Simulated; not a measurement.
# SiAu$_{2}$O$_{3}$: what the fields show

```yaml
crystal:
  lattice:
    - [0.00000, -5.81415, 0.00000]
    - [5.92983, 0.00000, 0.00000]
    - [0.00000, 0.00000, 5.48900]
  atoms:
    - { symbol: Si, position: [0.50000, 0.00000, 0.00000] }
    - { symbol: Si, position: [0.00000, 0.50000, 0.00000] }
    - { symbol: Au, position: [0.75000, 0.25000, 0.50000] }
    - { symbol: Au, position: [0.25000, 0.75000, 0.50000] }
    - { symbol: Au, position: [0.25000, 0.25000, 0.50000] }
    - { symbol: Au, position: [0.75000, 0.75000, 0.50000] }
    - { symbol: O, position: [0.23886, 0.00000, 0.00000] }
    - { symbol: O, position: [0.73886, 0.50000, 0.00000] }
    - { symbol: O, position: [0.76114, 0.00000, 0.00000] }
    - { symbol: O, position: [0.26114, 0.50000, 0.00000] }
    - { symbol: O, position: [0.00000, 0.00000, 0.50000] }
    - { symbol: O, position: [0.50000, 0.50000, 0.50000] }
```

Space group Cmmm; a cell that goes back to a database of computed crystals (as listed there, or changed since), not necessarily the ambient phase; started from the CeAl2Cu3-65 prototype, which need not be the ambient phase.

The calculation used DFT, r2SCAN+rVV10, plane waves, PAW.

In a PAW calculation such maps are meaningful between the atoms, not at the nuclei.

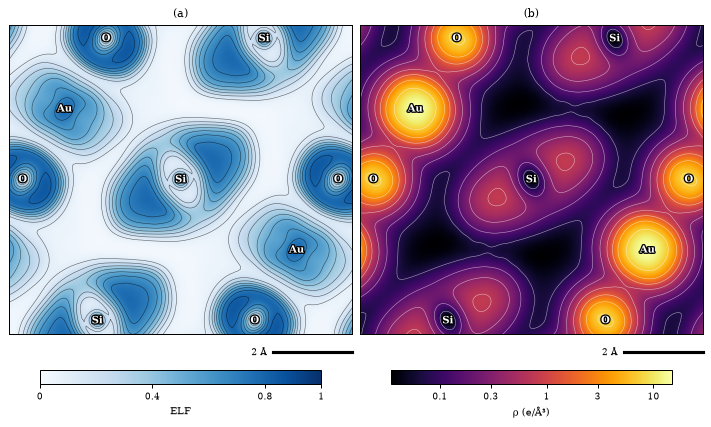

Figure 1. (a) ELF; (b) valence charge density (pseudo) on the (111) plane of the conventional cell.

What do the fields say about this system?

Answer. The section cuts through Si, Au and O sites. Atoms just off the plane (O, 0.9 Å away) can leave unmarked features too. Au–O (2.08 Å): the density is about 0.73 e/Å³ at the midpoint; the ELF peaks at about 0.80 in the valence shell of O, 0.6 Å from its nucleus, and drops to about 0.15 between the two atoms. Between the atoms the lowest density in this plane is 0.03 e/Å³. The features right at Au lie inside the PAW spheres, where the map follows smoothed inner orbitals and isn't to be read closely.

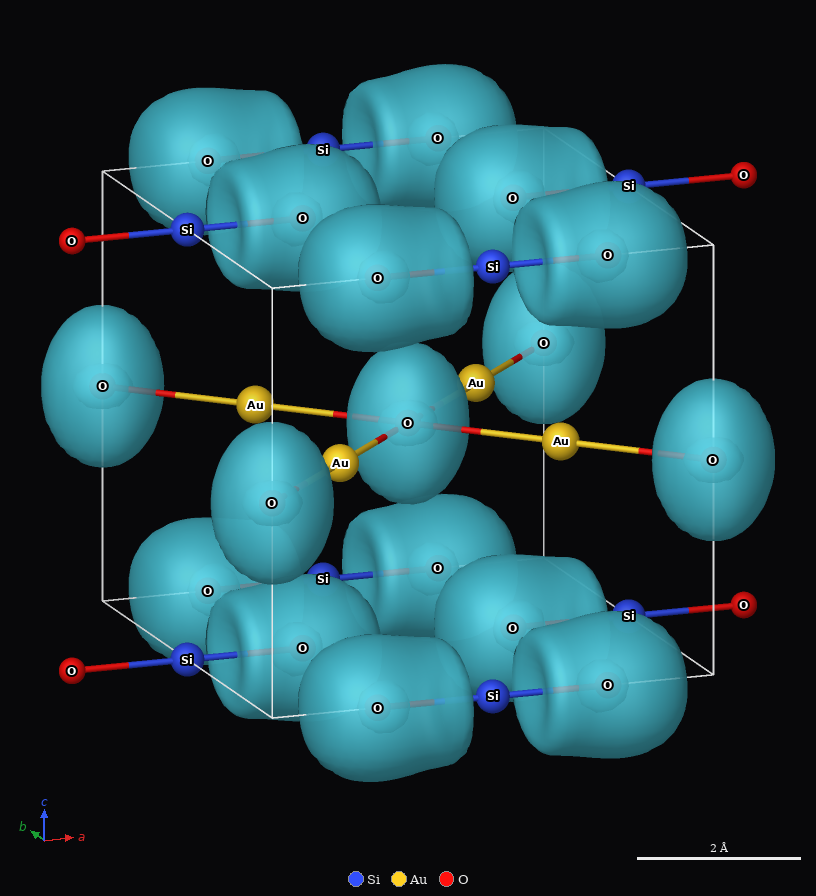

Figure 2. Isosurface of the electron localisation function at 0.65 (cyan), seen slightly off an axis. Core shells and regions of very low density are left out. Sticks mark near contacts.

What do the ELF domains correspond to?

Answer. At this value the surface marks out four regions on O in which the atom's valence shell and bonds are merged and two regions wrapped around O (the valence shell of each), counted in one cell of 12 atoms. Any copies at cell faces, edges or corners count once. Profiles from the grid: Si–O (1.52 Å): the ELF peaks at about 0.80 between the atoms; a short, strongly polar bond.

Cost: the r2SCAN+rVV10 single point behind this (6 atoms in its input) needed 34 s (wall time) on 2 threads of Arm Neoverse V2, with a peak memory of 0.8 GiB. Launch command: `dft run input.yaml --threads 2 --pin off --max-ram 2211MiB --backend cpu --events-out ev --progress --plain --runs-dir out`. The host was shared, so the time is rough. The program was a development build.
